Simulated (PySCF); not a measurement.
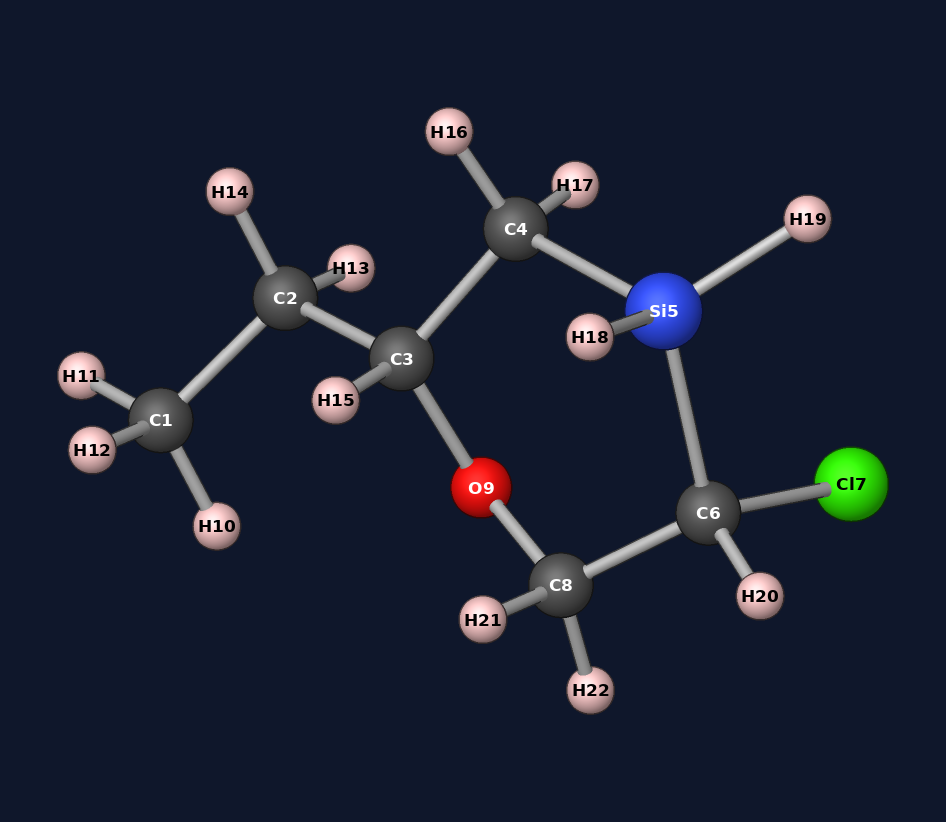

The questions are on ESP-fitted charges. Computed geometry: GFN2-xTB optimisation. No frequency run is at hand to confirm it as a minimum. Method: PBE0/pcSseg-1, gas phase (PySCF 2.14.0).

Question: Which atom carries the highest charge (most positive or least negative)?

Answer: Si5 (0.59 e).

Question: And the lowest?

Answer: C4 (−0.56 e).

Give the ESP-fitted charges atom by atom.

```
atom  value (e)
  C1      −0.23
  C2      −0.06
  C3       0.36
  C4      −0.56
 Si5       0.59
  C6      −0.45
 Cl7      −0.11
  C8      −0.01
  O9      −0.33
 H10       0.05
 H11       0.08
 H12       0.05
 H13       0.06
 H14       0.03
 H15       0.02
 H16       0.14
 H17       0.16
 H18      −0.13
 H19      −0.11
 H20       0.22
 H21       0.08
 H22       0.14
```

The geometry is semi-empirical. Around Si such bond lengths and angles can be off by a tenth of an ångström or more and by several degrees, and values that hang on the shape move with them.

The PBE0/pcSseg-1 NMR shielding run behind this (22 atoms in its input) took 61 s (wall time) on one thread of Arm Neoverse V2, with a peak memory of 1.1 GiB. The host was shared with other jobs, which can slow a run.
